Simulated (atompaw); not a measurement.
## Ge: pseudopotential generation

System: germanium (Ge, Z = 32), core [Ne] 3s2, reference valence 3p6 3d10 4s2 4p2, valence charge 20.
Method: PAW (atompaw) potential, LDA (PW92), scalar-relativistic, made with atompaw 4.2.0.5.

Input:
```
Ge 32
LDA-PW scalarrelativistic loggrid 1500 logderivrange -10 5 376
4 4 3 0 0 0
4 1 2
0 0 0
c
c
c
v
c
v
v
v
2
1.75 1.68 1.60 1.15
y
3.15
n
n
y
-1
n
custom rrkj gramschmidtortho besselshape
3 0 troulliermartins
1.75
1.75
1.05
1.20
1.15
1.15
```

The lines that ask for output files, and the closing END, are left off the end of the input.

Launched with:
```bash
atompaw < Ge.input > Ge.log
```

Output:
```
 Completed calculations for Ge (AE)

 Exchange-correlation type: LDA, Perdew-Wang correlation

 Radial integration grid is logarithmic
 r0 =   2.6318935E-04 h =   8.4220592E-03   n =      1500 rmax =   8.0000000E+01

 Scalar relativistic calculation

 AEatom converged in  43 iterations
   nz     =  32.00
   delta  =       4.382568072542E-15

 All Electron Orbital energies:
  n  l      occupancy      energy
  1  0      2.0000000E+00 -8.0416016E+02
  2  0      2.0000000E+00 -1.0065256E+02
  3  0      2.0000000E+00 -1.2328589E+01
  4  0      2.0000000E+00 -8.7799026E-01
  2  1      6.0000000E+00 -8.8055422E+01
  3  1      6.0000000E+00 -8.4806829E+00
  4  1      2.0000000E+00 -2.9742864E-01
  3  2      1.0000000E+01 -2.1725778E+00

 Total energy
   Total                    :    -4191.79896394957086

 ---
 Completed calculations for Ge (SC)

 Exchange-correlation type: LDA, Perdew-Wang correlation

 Radial integration grid is logarithmic
 r0 =   2.6318935E-04 h =   8.4220592E-03   n =      1500 rmax =   8.0000000E+01

 Scalar relativistic calculation

 SCatom converged in   4 iterations
   nz     =  32.00
   delta  =       7.457616553251E-17

 Valence Electron Orbital energies:
  n  l      occupancy      energy
   4  0      2.0000000E+00 -8.7799026E-01
   3  1      6.0000000E+00 -8.4806829E+00
   4  1      2.0000000E+00 -2.9742864E-01
   3  2      1.0000000E+01 -2.1725778E+00

 Total energy
   Total                    :    -4191.79896394935622
   Valence                  :     -568.34448373823329

 PAW parameters:
       lmax =            2
         rc =    1.7624198546950836
        irc =         1047
   rc_shape =    1.6897339040785244
    rc_vloc =    1.6064562000644875
    rc_core =    1.1566253930665653
   Vloc: Norm-conserving Troullier-Martins with l= 3;e=   0.0000E+00
   Projector type: RRKJ pseudization + Gram-Schmidt ortho.
   Bessel compensation charge shape zeroed at   1.6897E+00

 Number of basis functions     6
 No.   n  nodes  l      Energy         Cp coeff         Occ
  1    4    3    0   -0.8779903E+00  0.1000000E+01  0.2000000E+01
  2  999    4    0    0.3150000E+01  0.2906175E-01  0.0000000E+00
  3    3    1    1   -0.8480683E+01  0.1000000E+01  0.6000000E+01
  4    4    2    1   -0.2974286E+00  0.5594328E+00  0.2000000E+01
  5    3    0    2   -0.2172578E+01  0.1000000E+01  0.1000000E+02
  6  999    1    2   -0.1000000E+01  0.9575544E-02  0.0000000E+00

 Eigenvalues of overlap operator (in the basis of projectors):
    1        1.18345874E-02
    2        2.77568852E-01
    3        2.21827947E+00
    4        2.89108236E+00
    5        1.62954455E+01
    6        2.19853233E+01

 Orbital leakage outside PAW augmentation regions
   orb  is_core?  %out_of_sphere
   1 0    T           0.00
   2 0    T           0.00
   3 0    T           0.06
   4 0    F          62.73
   2 1    T           0.00
   3 1    F           0.18
   4 1    F          83.16
   3 2    F           2.28

 Summary of PAW energies
   Total valence energy     :   -568.34449895494436
   Smooth energy            :     86.81756591094900
   One center               :   -655.16206486589340
   Smooth kinetic           :    132.51863613475308
   Vloc energy              :    -34.75601600275618
   Smooth exch-corr         :    -23.02877586735327
   One-center xc            :   -130.00341425977956
```

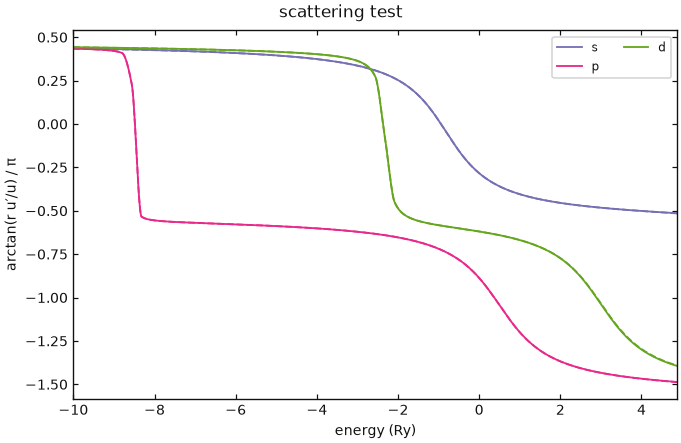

**Figure 1.** Unwrapped phase arctan(r u′/u) in units of π against energy, all-electron (solid) and pseudo (dashed); the pseudo phase is matched to the all-electron one at the reference energy. Here u = r R(r). A near-vertical step is a level narrower than the spacing of the points behind the curves.

- Ghost states: the plot shows none: the two phases stay within 0.02 rad of each other in all channels drawn. The separate test gives: no ghost state below the valence levels in the s, p, d, f channels.
- Range over which the phases agree within 0.05 rad: s: over the whole range drawn; p: over the whole range drawn; d: over the whole range drawn.

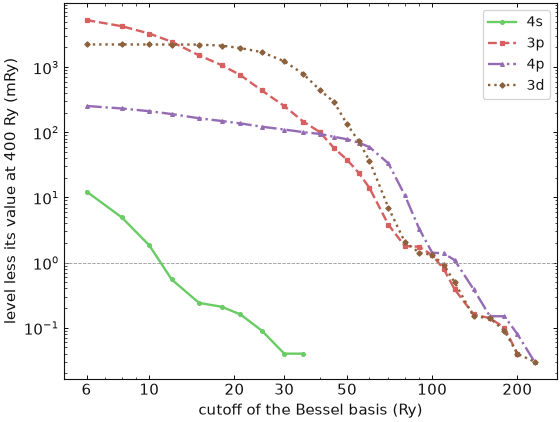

**Figure 2.** The pseudo-atom Hamiltonian at the reference potential is diagonalised in spherical Bessel functions (20 bohr box) up to the cutoff. Curves: distance of each valence level from its value at 400 Ry.

- Cutoffs for 10 and 1 mRy in the occupation-weighted sum of levels: 120 Ry and 200 Ry, on the ladder of cutoffs that was run.
- Hardest occupied shell: 4p: its level needs 140 Ry to come within 1 mRy, against 110 Ry for 3p.
- Cutoffs from which each level stays within 1 mRy: 4s: 12 Ry; 3p: 110 Ry; 4p: 140 Ry; 3d: 110 Ry.

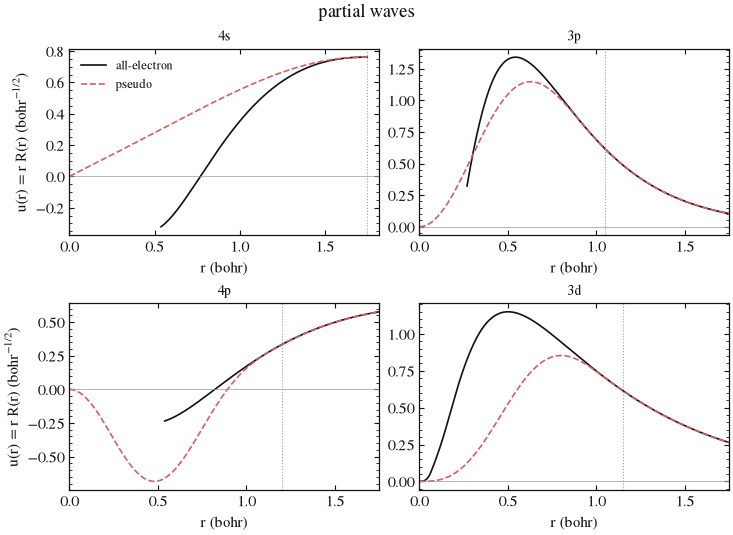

**Figure 3.** All-electron valence functions (solid) with their pseudo partners (dashed). Dotted lines mark the matching radii. The innermost oscillations of some all-electron curves aren't drawn. Pseudo-waves: 4s has no node; 3p has no node; 4p has a node at about 0.9 bohr; 3d has no node. A node in 4p is allowed, since a lower shell of the same l is also in the valence.

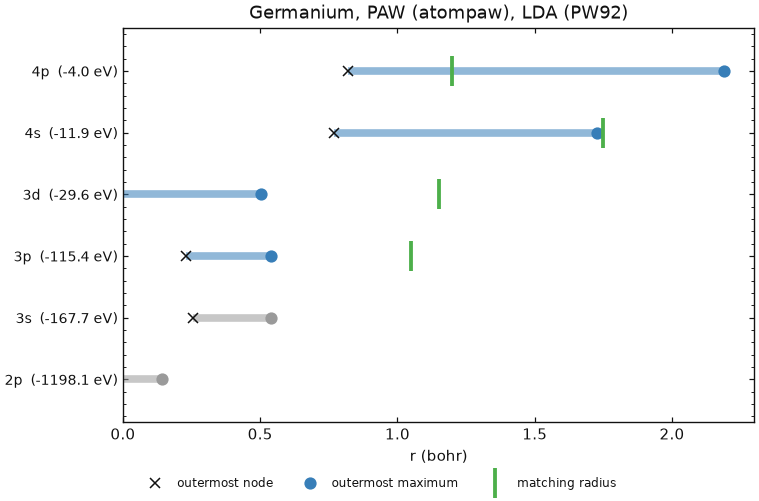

**Figure 4.** Outer shells of the all-electron reference atom: each bar runs from the outermost node (or the nucleus) to the outermost maximum of u(r); the tick is the radius chosen for the pseudo-wave. Shells without a tick have no pseudo-wave of their own. Levels, nodes and maxima are from ld1.x, scalar-relativistic.

- Radii against the shells: 3p: 1.05 bohr, outside the maximum; 3d: 1.15 bohr, outside the maximum; 4s: 1.75 bohr, outside the maximum; 4p: 1.20 bohr, between node and maximum.

Key numbers:

- outcome: generated
- cutoffs needed: 120 Ry and 200 Ry (the cutoffs, on a coarse ladder, from which the occupation-weighted sum of valence levels, in a spherical-Bessel basis at the reference potential, stays within 10 and 1 mRy of its value at 400 Ry); ghost states and empty shells don't enter this sum
- ghost test: no ghost state below the valence levels in the s, p, d, f channels (spherical-Bessel basis up to 400 Ry, 20 bohr box)
- lowest eigenvalue of the overlap operator S in a Bessel basis (separate test): 0.11 (p channel)
- overlap eigenvalues printed by atompaw (projector basis): 0.0118, 0.278, 2.22, 2.89, 16.3, 22
- share of each valence orbital outside the PAW sphere: 4s 63 %, 3p 0 %, 4p 83 %, 3d 2 %
- range over which the phases arctan(r u′/u) at the test radius agree within 0.05 rad (a looser test near the poles than one of phase shifts): s: over the whole range computed; p: over the whole range computed; d: over the whole range computed
- valence energy, all-electron and PAW: −568.3445 and −568.3445 Ry
- hardware: 1 CPU thread, shared host
- wall time: 17 s
